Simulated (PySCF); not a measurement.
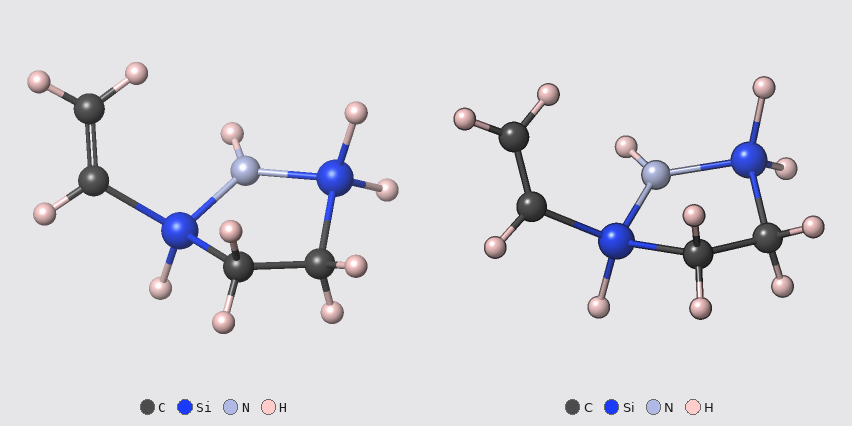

Two views of one molecule.

The geometry was computed by an optimisation with GFN2-xTB. No frequency run is at hand to confirm it as a minimum.

> What is the molecular formula?

C₄H₁₁NSi₂, 18 atoms: 4 carbon, 11 hydrogen, 1 nitrogen and 2 silicon.

> What is the point group of this geometry?

C1.

More results for the same structure follow; atom numbers are the same in all pictures, views and colours differ.

## Bond orders

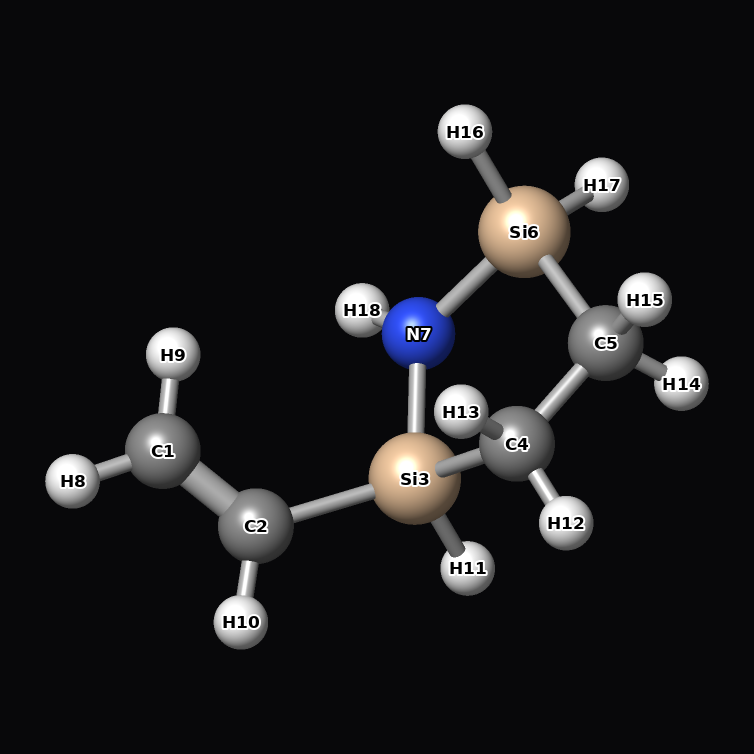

The thickness of each stick grows with its Mayer bond order. No frequency run is at hand to confirm it as a minimum. Computed with PBE0/pcSseg-1 (PySCF 2.14.0).

> Which bond between heavy atoms has the highest Mayer bond order?

C1–C2, 2.00, at a length of 1.323 Å.

List the Mayer bond orders of C1–C2, C2–Si3, Si3–C4, Si3–N7, C4–C5, C5–Si6, Si6–N7 (bonds between heavy atoms, one of each equivalent set).

| bond | Mayer order | length (Å) |
| --- | --- | --- |
| C1–C2 | 2.00 | 1.323 |
| C2–Si3 | 0.86 | 1.882 |
| Si3–C4 | 0.91 | 1.904 |
| Si3–N7 | 0.94 | 1.736 |
| C4–C5 | 1.02 | 1.532 |
| C5–Si6 | 0.92 | 1.900 |
| Si6–N7 | 0.98 | 1.731 |

## Quadrupole coupling

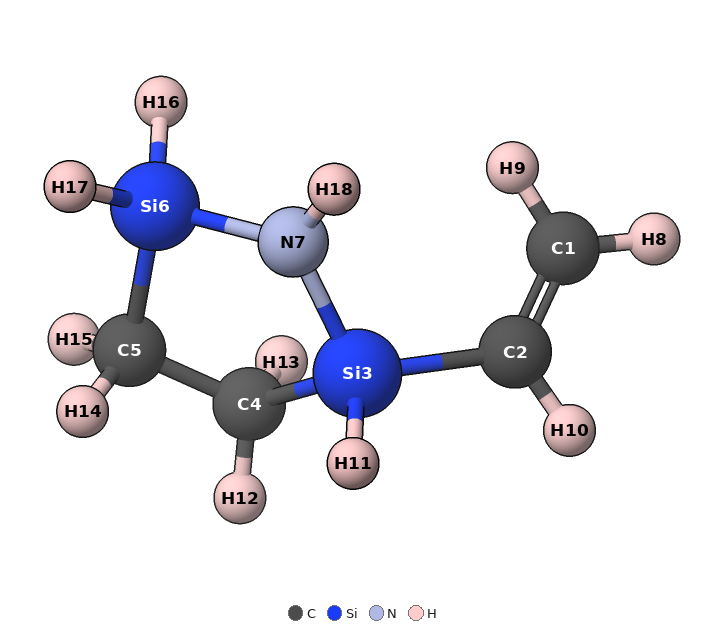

No frequency run is at hand to confirm it as a minimum. Electric field gradients from the ground-state density, PBE0/pcSseg-1 (PySCF 2.14.0), non-relativistic apart from any core potentials.

Give the largest field-gradient component, the quadrupole coupling constant and the asymmetry for 14N at N7 (Q = 20.44 mb).

```tsv
atom	V_zz (a.u.)	e²qQ/h (MHz)	η
N7	−0.733	−3.52	0.40
```

## NMR shielding

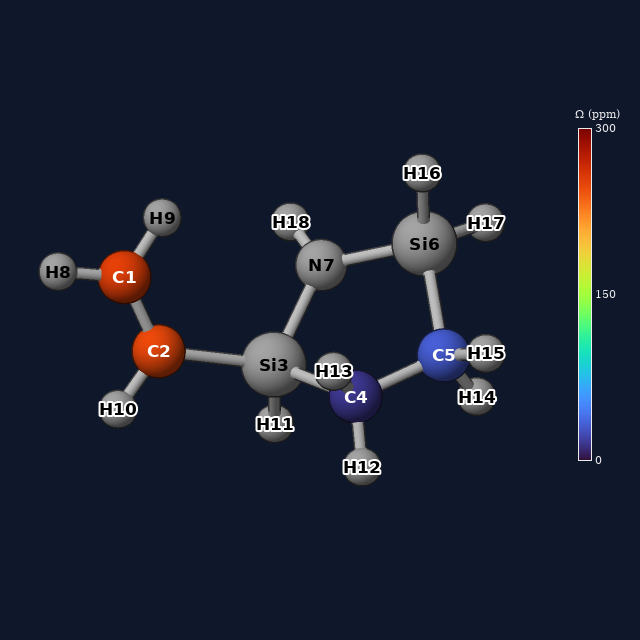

The C atoms are coloured by the span of their shielding tensor. No frequency run is at hand to confirm it as a minimum. Properties computed with GIAO PBE0/pcSseg-1 NMR shielding, non-relativistic, gas phase (PySCF 2.14.0). Principal shieldings σ11 ≤ σ22 ≤ σ33, span Ω = σ33 − σ11, skew κ = 3(σiso − σ22)/Ω.

Give the shielding tensors of the C atoms.

```tsv
atom	σ11	σ22	σ33	σiso	Ω	κ
C1	−80.9	46.9	172.5	46.2	253.4	−0.01
C2	−77.2	31.1	171.5	41.8	248.7	0.13
C4	165.6	175.4	181.3	174.1	15.7	−0.25
C5	163.9	177.7	194.4	178.6	30.5	0.10
```

Shieldings and span in ppm.

The geometry is semi-empirical. Around Si such bond lengths and angles can be off by a tenth of an ångström or more and by several degrees, and values that hang on the shape move with them.

Cost: the PBE0/pcSseg-1 NMR shielding run behind this (18 atoms in its input) needed 30 s on one thread of Intel Xeon Platinum 8488C, with a peak memory of 0.84 GiB. The host was shared with other jobs.
